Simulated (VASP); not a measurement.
# Al(110)-(2x1)-Sn surface alloy in VASP

Aim: model Al(110)-(2x1)-Sn surface alloy by a slab and find how far its highest filled level lies below the vacuum.

Main program and level: VASP 6.6.1; LDA; plane waves and PAW (Al, Sn).

**1. Set-up**

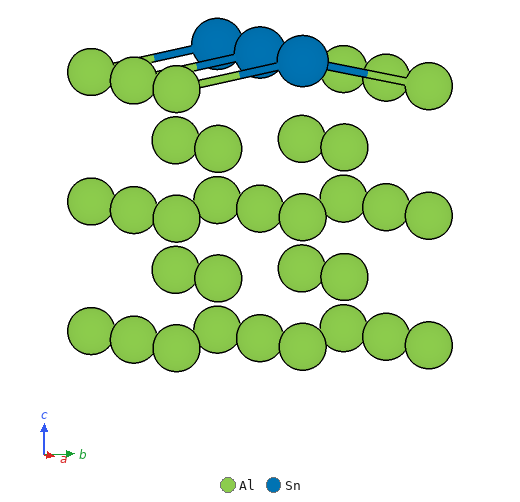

Start, viewed from the side, with the c axis up; aluminium green, tin blue. 2×1×1 cells are drawn. Some periodic images of atoms are drawn too.

The cell holds 10 atoms: 9 Al and 1 Sn. Its edges and angles: a = 4.050 Å, b = 5.728 Å, c = 23.316 Å, α = 90.0°, β = 90.0°, γ = 90.0°. Vacuum lies along c.

As a file:

```xyz
10
Lattice="4.0500 0.0000 0.0000 0.0000 5.7276 0.0000 0.0000 0.0000 23.3156" Properties=species:S:1:pos:R:3
Al    0.0000    0.0000    8.5000
Al    0.0000    2.8638    8.5000
Al    2.0250    1.4319    9.9319
Al    2.0250    4.2957    9.9319
Al    0.0000    0.0000   11.3638
Al    0.0000    2.8638   11.3638
Al    2.0250    1.4319   12.7957
Al    2.0250    4.2957   12.7957
Al    0.0000    0.0000   14.2276
Sn    0.0000    2.8638   14.8156
```

**2. Surface relaxation**

All atoms relax at the fixed cell.

Input file INCAR:

```
SYSTEM = Al9Sn
PREC = Normal
ENCUT = 300
EDIFF = 1E-05
NELM = 120
ISMEAR = -1
SIGMA = 0.1
LREAL = .FALSE.
ALGO = Fast
GGA = CA
NBANDS = 25
LORBIT = 11
LWAVE = .FALSE.
LCHARG = .FALSE.
KPAR = 4
IBRION = 2
NSW = 40
ISIF = 2
EDIFFG = -0.03
POTIM = 0.4
MAXMIX = 40
IDIPOL = 3
LDIPOL = .TRUE.
DIPOL = 0.5 0.5 0.49
```

Input file POSCAR:

```
Al9Sn
1.0
    4.0500000000      0.0000000000      0.0000000000
    0.0000000000      5.7275649276      0.0000000000
    0.0000000000      0.0000000000     23.3155649276
Al Sn
9 1
Direct
    0.0000000000      0.0000000000      0.3645633304
    0.0000000000      0.5000000000      0.3645633304
    0.5000000000      0.2500000000      0.4259768641
    0.5000000000      0.7500000000      0.4259768641
    0.0000000000      0.0000000000      0.4873903977
    0.0000000000      0.5000000000      0.4873903977
    0.5000000000      0.2500000000      0.5488039314
    0.5000000000      0.7500000000      0.5488039314
    0.0000000000      0.0000000000      0.6102174651
    0.0000000000      0.5000000000      0.6354366696
```

Input file KPOINTS:

```
Automatic mesh
0
Gamma
7 5 1
0 0 0
```

The projector-augmented-wave data sets are Al and Sn (LDA family, release 64).

Command:

```bash
mpirun -np 4 vasp_std
```

Output:

```text
[banner, memory and clock lines left out]
running    4 mpi-ranks, on    1 nodes
 distrk:  each k-point on    1 cores,    4 groups
 distr:  one band on    1 cores,    1 groups

 POSCAR found type information on POSCAR AlSn
 POSCAR found :  2 types and      10 ions
 LDA part: xc-table for (Slater(with rela. corr.)+CA(PZ))
 , standard interpolation
 POSCAR, INCAR and KPOINTS ok, starting setup
 FFT: planning ... GRIDC
 FFT: planning ... GRID_SOFT
 FFT: planning ... GRID
 WAVECAR not read
 entering main loop
       N       E                     dE             d eps       ncg     rms          rms(c)
DAV:   1     0.804948569415E+02    0.80495E+02   -0.67277E+03   600   0.551E+02
DAV:   2    -0.350039748087E+02   -0.11550E+03   -0.10825E+03   846   0.124E+02
DAV:   3    -0.407205179299E+02   -0.57165E+01   -0.55546E+01   718   0.291E+01
DAV:   4    -0.409532057319E+02   -0.23269E+00   -0.23203E+00  1064   0.690E+00
DAV:   5    -0.409572565577E+02   -0.40508E-02   -0.40498E-02   944   0.800E-01    0.496E+00
RMM:   6    -0.395450869984E+02    0.14122E+01   -0.52043E+00   604   0.345E+00    0.296E+00
RMM:   7    -0.398020023072E+02   -0.25692E+00   -0.90786E-01   632   0.224E+00    0.254E+00
RMM:   8    -0.389876307146E+02    0.81437E+00   -0.20769E-01   635   0.126E+00    0.113E+00
RMM:   9    -0.389263867411E+02    0.61244E-01   -0.11424E-01   625   0.103E+00    0.297E-01
RMM:  10    -0.389226188088E+02    0.37679E-02   -0.35967E-02   679   0.555E-01    0.187E-01
RMM:  11    -0.389224905285E+02    0.12828E-03   -0.52845E-03   645   0.295E-01    0.866E-02
RMM:  12    -0.389238398011E+02   -0.13493E-02   -0.25698E-03   626   0.186E-01    0.348E-02
RMM:  13    -0.389248623471E+02   -0.10225E-02   -0.91689E-04   691   0.111E-01    0.251E-02
RMM:  14    -0.389258685233E+02   -0.10062E-02   -0.41831E-04   581   0.592E-02    0.182E-02
RMM:  15    -0.389262808803E+02   -0.41236E-03   -0.11089E-04   549   0.363E-02    0.677E-03
RMM:  16    -0.389265689304E+02   -0.28805E-03   -0.45398E-05   476   0.225E-02    0.573E-03
RMM:  17    -0.389267211765E+02   -0.15225E-03   -0.28307E-05   444   0.161E-02    0.374E-03
RMM:  18    -0.389267509955E+02   -0.29819E-04   -0.10355E-05   422   0.104E-02    0.317E-03
RMM:  19    -0.389267604867E+02   -0.94911E-05   -0.37192E-06   372   0.743E-03
   1 F= -.38926760E+02 E0= -.38833941E+02  d E =-.389268E+02
 curvature:   0.00 expect dE= 0.000E+00 dE for cont linesearch  0.000E+00
 trial: gam= 0.00000 g(F)=  0.349E-01 g(S)=  0.000E+00 ort = 0.000E+00 (trialstep = 0.100E+01)
 search vector abs. value=  0.349E-01
 bond charge predicted
       N       E                     dE             d eps       ncg     rms          rms(c)
DAV:   1    -0.389592313022E+02   -0.32480E-01   -0.17412E-01   766   0.174E+00    0.107E-01
RMM:   2    -0.389598908162E+02   -0.65951E-03   -0.10732E-02   611   0.439E-01    0.516E-02
RMM:   3    -0.389599177048E+02   -0.26889E-04   -0.32724E-03   653   0.229E-01    0.281E-02
RMM:   4    -0.389600314272E+02   -0.11372E-03   -0.56810E-04   751   0.105E-01    0.273E-02
RMM:   5    -0.389600568443E+02   -0.25417E-04   -0.58230E-05   490   0.350E-02    0.270E-02
RMM:   6    -0.389600569413E+02   -0.96961E-07   -0.94120E-06   399   0.167E-02
   2 F= -.38960057E+02 E0= -.38866776E+02  d E =-.332965E-01
[... from here on, the cycles between the ionic steps are left out ...]
   3 F= -.39040550E+02 E0= -.38947522E+02  d E =-.113789E+00
   4 F= -.39095225E+02 E0= -.39004164E+02  d E =-.168464E+00
   5 F= -.39097231E+02 E0= -.39005726E+02  d E =-.170471E+00
   6 F= -.39121186E+02 E0= -.39030525E+02  d E =-.239554E-01
   7 F= -.39159166E+02 E0= -.39073908E+02  d E =-.619350E-01
   8 F= -.39159621E+02 E0= -.39075380E+02  d E =-.623901E-01
   9 F= -.39165299E+02 E0= -.39085333E+02  d E =-.567757E-02
  10 F= -.39167298E+02 E0= -.39085900E+02  d E =-.767724E-02
  11 F= -.39169021E+02 E0= -.39087838E+02  d E =-.172271E-02
  12 F= -.39169436E+02 E0= -.39088416E+02  d E =-.213785E-02
 curvature:  -3.67 expect dE=-0.725E-03 dE for cont linesearch -0.104E-06
 trial: gam= 0.33271 g(F)=  0.198E-03 g(S)=  0.000E+00 ort = 0.413E-05 (trialstep = 0.470E+01)
 search vector abs. value=  0.267E-03
 bond charge predicted
       N       E                     dE             d eps       ncg     rms          rms(c)
DAV:   1    -0.391698228290E+02   -0.38997E-03   -0.26153E-02   628   0.734E-01    0.518E-02
RMM:   2    -0.391696481069E+02    0.17472E-03   -0.15342E-03   623   0.181E-01    0.571E-02
RMM:   3    -0.391698402068E+02   -0.19210E-03   -0.30625E-04   647   0.844E-02    0.720E-02
RMM:   4    -0.391698712227E+02   -0.31016E-04   -0.74713E-05   588   0.434E-02    0.326E-02
RMM:   5    -0.391698758728E+02   -0.46501E-05   -0.17642E-05   430   0.225E-02
  13 F= -.39169876E+02 E0= -.39089110E+02  d E =-.439602E-03
 trial-energy change:   -0.000440  1 .order   -0.000430   -0.000935    0.000075
 step:   4.3533(harm=  4.3533)  dis= 0.00982  next Energy=   -39.169869 (dE=-0.433E-03)
 reached required accuracy - stopping structural energy minimisation
```

Elapsed: 83 s, on 4 MPI ranks of Intel Xeon Platinum 8259CL at 2.50GHz (Skylake/Cascade Lake), shared host; peak memory 0.9 GiB.

Lines that name or quote the potential files are left out of all logs, and their timing lines are given in words.

Parts of OUTCAR (step 2):

```text
ion  position               nearest neighbor table
   1  0.000  0.000  0.365-   5 2.86   2 2.86   2 2.86   3 2.86   4 2.86   3 2.86   4 2.86
   2  0.000  0.500  0.365-   6 2.86   1 2.86   1 2.86   3 2.86   4 2.86   3 2.86   4 2.86
   3  0.500  0.250  0.426-   7 2.86   6 2.86   5 2.86   5 2.86   6 2.86   4 2.86   4 2.86   1 2.86
                             2 2.86   2 2.86   1 2.86
   4  0.500  0.750  0.426-   8 2.86   6 2.86   5 2.86   5 2.86   6 2.86   3 2.86   3 2.86   1 2.86
                             2 2.86   2 2.86   1 2.86
   5  0.000  0.000  0.487-   1 2.86   3 2.86   4 2.86   3 2.86   4 2.86   6 2.86   6 2.86   8 2.86
                             7 2.86   7 2.86   8 2.86   9 2.86
   6  0.000  0.500  0.487-   2 2.86   3 2.86   4 2.86   3 2.86   4 2.86   5 2.86   5 2.86   8 2.86
                             7 2.86   7 2.86   8 2.86  10 3.45
   7  0.500  0.250  0.549-   3 2.86   8 2.86   8 2.86   9 2.86   9 2.86   5 2.86   5 2.86   6 2.86
                             6 2.86  10 3.20  10 3.20
   8  0.500  0.750  0.549-   4 2.86   7 2.86   7 2.86   9 2.86   9 2.86   5 2.86   5 2.86   6 2.86
                             6 2.86  10 3.20  10 3.20
   9  0.000  0.000  0.610-   7 2.86   8 2.86   7 2.86   8 2.86   5 2.86  10 2.92  10 2.92
  10  0.000  0.500  0.635-   9 2.92   9 2.92   7 3.20   8 3.20   7 3.20   8 3.20   6 3.45

  LATTYP: Found a simple orthorhombic cell.
 ALAT       =     4.0500000000
 B/A-ratio  =     1.4142135624
 C/A-ratio  =     5.7569296118

 Subroutine GETGRP returns: Found  4 space group operations
 (whereof  4 operations were pure point group operations)

The static configuration has the point symmetry C_2v.

 Found     12 irreducible k-points:

   k-points           NKPTS =     12   k-points in BZ     NKDIM =     12   number of bands    NBANDS=     25

   dimension x,y,z NGX =    18 NGY =   24 NGZ =  100
   dimension x,y,z NGXF=    36 NGYF=   48 NGZF=  200

   ENCUT  =  300.0 eV  22.05 Ry    4.70 a.u.   5.72  8.09 32.93*2*pi/ulx,y,z

   NELECT =      31.0000    total number of electrons

 k-points in reciprocal lattice and weights: Automatic mesh
   0.00000000  0.00000000  0.00000000       0.029
   0.14285714  0.00000000  0.00000000       0.057
   0.28571429  0.00000000  0.00000000       0.057
   0.42857143  0.00000000  0.00000000       0.057
   0.00000000  0.20000000  0.00000000       0.057
   0.14285714  0.20000000  0.00000000       0.114
   0.28571429  0.20000000  0.00000000       0.114
   0.42857143  0.20000000  0.00000000       0.114
   0.00000000  0.40000000  0.00000000       0.057
   0.14285714  0.40000000  0.00000000       0.114
   0.28571429  0.40000000  0.00000000       0.114
   0.42857143  0.40000000  0.00000000       0.114

 dipolmoment           0.000000      0.000000      0.000918 electrons x Angstroem

 average (electrostatic) potential at core
       1 -79.1292       2 -79.1738       3 -79.1540       4 -79.1540       5 -79.0088
       6 -79.1918       7 -79.1784       8 -79.1784       9 -79.1878      10 -49.8331

 E-fermi :  -0.3702

 k-point     1 :       0.0000    0.0000    0.0000
  band No.  band energies     occupation
    ...
     10      -2.8398      2.00000
     11      -2.3220      2.00000
     12      -1.6187      1.99999
     13      -1.4370      1.99995
     14      -1.3897      1.99993
     15      -0.0399      0.07094
     16       0.2663      0.00344
     17       0.8210      0.00001
     18       0.9780      0.00000
     19       1.1519      0.00000
    ...

 k-point     2 :       0.1429    0.0000    0.0000
  band No.  band energies     occupation
    ...
     11      -2.6973      2.00000
     12      -2.1791      2.00000
     13      -1.3800      1.99992
     14      -0.5682      1.75750
     15      -0.3493      0.89608
     16      -0.1930      0.29060
     17       0.1213      0.01457
     18       0.3937      0.00096
     19       0.8365      0.00001
     20       0.9315      0.00000
    ...

 k-point     3 :       0.2857    0.0000    0.0000
  band No.  band energies     occupation
    ...
     13      -2.3604      2.00000
     14      -1.8877      2.00000
     15      -1.5053      1.99998
     16      -1.0038      1.99646
     17      -0.4783      1.49325
     18      -0.2477      0.45423
     19       0.6185      0.00010
     20       0.8053      0.00002
     21       1.4559      0.00000
     22       1.9129      0.00000
    ...

  Total       -3.3848726     -3.3013828     -0.1622721      0.0000000      0.0000000      0.0000000
  in kB      -10.0272518     -9.7799239     -0.4807102      0.0000000      0.0000000      0.0000000
  external PRESSURE =      -6.7626286 kB  Pullay stress =       0.0000000 kB

  energy-cutoff  :      300.00
  volume of cell :      540.84
      direct lattice vectors                 reciprocal lattice vectors
     4.050000000  0.000000000  0.000000000     0.246913580  0.000000000  0.000000000
     0.000000000  5.727564928  0.000000000     0.000000000  0.174594267  0.000000000
     0.000000000  0.000000000 23.315564928     0.000000000  0.000000000  0.042889804

 POSITION                                       TOTAL-FORCE (eV/Angst)
 -----------------------------------------------------------------------------------
      0.00000      0.00000      8.63376         0.000000      0.000000      0.012856
      0.00000      2.86378      8.74070         0.000000      0.000000     -0.004349
      2.02500      1.41726      9.98410         0.000000      0.011018     -0.004323
      2.02500      4.31030      9.98410        -0.000000     -0.011018     -0.004323
      0.00000      0.00000     11.34136         0.000000      0.000000      0.020914
      0.00000      2.86378     11.47989         0.000000      0.000000     -0.013909
      2.02500      1.41070     12.77290         0.000000     -0.009068      0.000268
      2.02500      4.31686     12.77290         0.000000      0.009068      0.000268
      0.00000      0.00000     14.05340         0.000000      0.000000     -0.005784
      0.00000      2.86378     14.46270         0.000000      0.000000     -0.001617
 -----------------------------------------------------------------------------------
    total drift:                               -0.000000      0.000000      0.000749

  FREE ENERGIE OF THE ION-ELECTRON SYSTEM (eV)
  ---------------------------------------------------
  free  energy   TOTEN  =       -39.1698758728 eV

  energy  without entropy=      -39.0083448703  energy(sigma->0) =      -39.08911037

 reached required accuracy - stopping structural energy minimisation

 vacuum level on the upper side and lower side of the slab         3.823         3.806

 total charge
# of ion       s       p       d       tot
------------------------------------------
    1        0.487   0.306   0.000   0.793
    2        0.487   0.309   0.000   0.796
    3        0.443   0.349   0.000   0.792
    4        0.443   0.349   0.000   0.792
    5        0.444   0.371   0.000   0.815
    6        0.443   0.354   0.000   0.797
    7        0.445   0.352   0.000   0.797
    8        0.445   0.352   0.000   0.797
    9        0.496   0.309   0.000   0.805
   10        1.513   1.476   0.112   3.101
--------------------------------------------------
tot          5.647   4.525   0.112  10.284

[... 3 further parts left out ...]
```

This run has no spin polarisation. Its electron count is odd, so without a moment it is a metal by construction. The data set Sn keeps the semicore shell frozen, which is cheaper and a little less accurate. The run keeps the 4 symmetry operations of its start, so it cannot find a distortion of lower symmetry.

Step by step:

```
step  energy less that of the first step (eV)  largest force (eV/Å)
   1                                   0.0000                0.5714
   2                                  -0.0333                0.5380
   3                                  -0.1138                0.4227
   4                                  -0.1685                0.2905
   5                                  -0.1705                0.2357
   6                                  -0.1944                0.1986
   7                                  -0.2324                0.2073
   8                                  -0.2329                0.2375
   9                                  -0.2385                0.1750
  10                                  -0.2405                0.0862
  11                                  -0.2423                0.0528
  12                                  -0.2427                0.0320
  13                                  -0.2431                0.0209
```

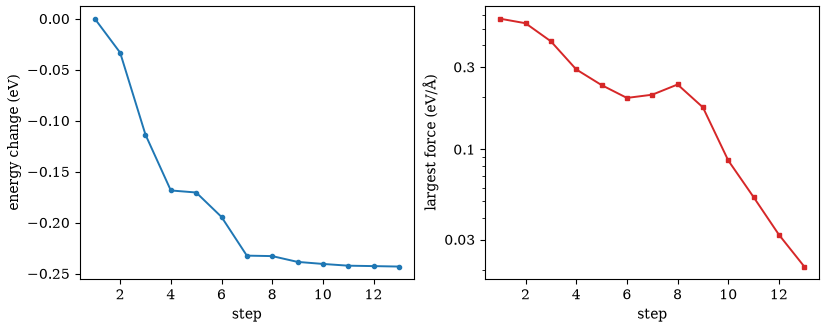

Energy and largest force along the relaxation.

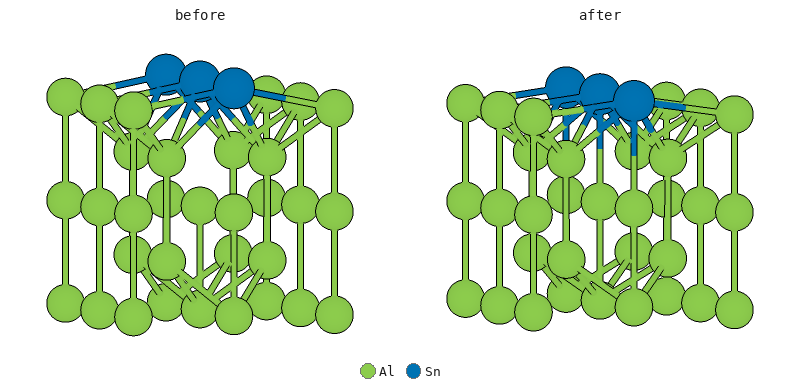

The structure before and after the relaxation, drawn at the same scale.

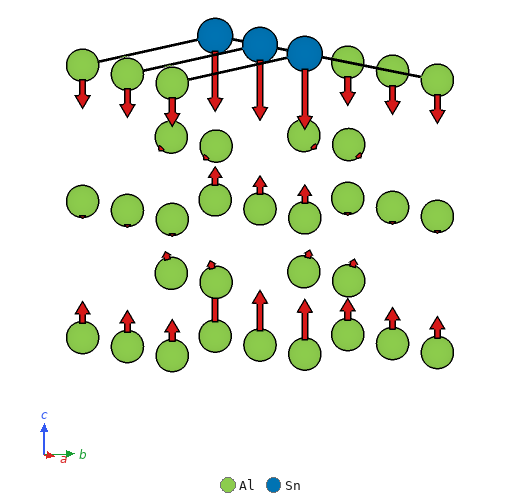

Displacements in the relaxation, exaggerated; the longest in the cell stands for 0.35 Å. 2×1×1 cells are drawn. Some periodic images of atoms are drawn too.

The atoms that moved most (Å):

```
atom     dx      dy      dz  length
Sn10  0.000   0.000  -0.353   0.353
 Al2  0.000   0.000   0.241   0.241
 Al9  0.000   0.000  -0.174   0.174
 Al1  0.000   0.000   0.134   0.134
 Al6  0.000   0.000   0.116   0.116
 Al3  0.000  -0.015   0.052   0.054
 Al4  0.000   0.015   0.052   0.054
 Al7  0.000  -0.021  -0.023   0.031
```

Final coordinates:

```
Al Sn
1.0
     4.05000    0.00000    0.00000
     0.00000    5.72756    0.00000
     0.00000    0.00000   23.31556
Al Sn
9 1
Cartesian
  0.0000 0.0000 8.6338
  0.0000 2.8638 8.7407
  2.0250 1.4173 9.9841
  2.0250 4.3103 9.9841
  0.0000 0.0000 11.3414
  0.0000 2.8638 11.4799
  2.0250 1.4107 12.7729
  2.0250 4.3169 12.7729
  0.0000 0.0000 14.0534
  0.0000 2.8638 14.4627
```

Numbers from this step:

- electronic cycles: 104
- electrons: 31
- free energy (TOTEN): -39.17 eV
- energy at zero smearing: -39.09 eV
- Fermi energy: -0.3702 eV
- metallic: yes
- dipole moment: 0, 0, 9.18e-4 e·Å

The run ended after 13 ionic steps, 0.243 eV below its first step, once the forces on the free atoms met EDIFFG = -0.03.

[end of part 1 of 3]

[Lines on the potential files, build, host, timing and source positions are cut from VASP's logs without a mark.]

[Logs are printed without paths, hosts, clocks, repeated set-up lines and the standing remarks that a program may print on its own settings, such as how far it seeks lower states.]

[Hosts, paths, dates, database ids (printed as entryN), source tags and the programs' standing remarks are cut or masked in the printed files.]

[Runs that stopped without an error message from VASP are left out.]

[In band tables of VASP the shares of atoms and orbitals are scaled to a sum of 1 inside the atoms' spheres.]
